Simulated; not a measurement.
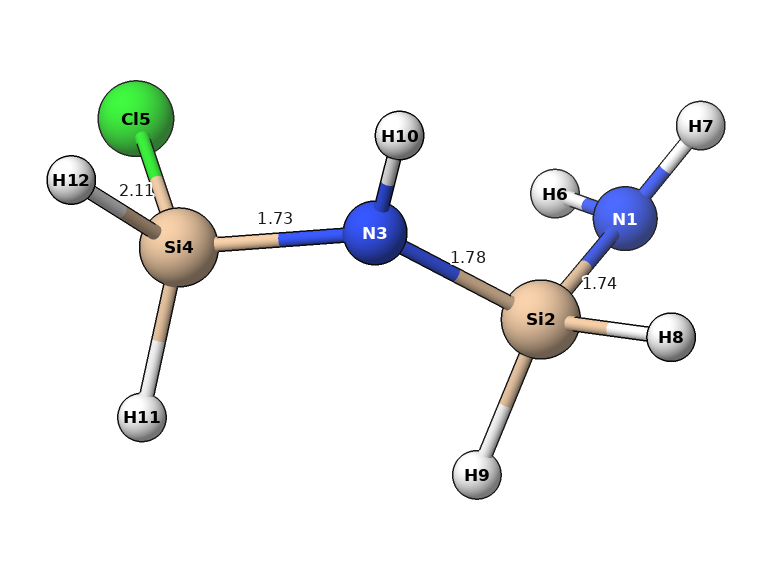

The numbers beside the sticks are distances in Å. Sticks don't show bond order. The computed structure is the end point of a PBE-D4/def2-SVP optimisation. No frequency run is at hand to confirm it as a minimum.

### Which of the marked bonds are single, double, triple or aromatic?

N1–Si2 single; Si2–N3 single; N3–Si4 single; Si4–Cl5 single.

### Give the structure as SMILES.

N[SiH2]N[SiH2]Cl

Time and hardware: the calculation behind this (12 atoms in its input) took 30 s on 4 threads of Arm Neoverse V1. The host was shared with other jobs. The program was a development build.
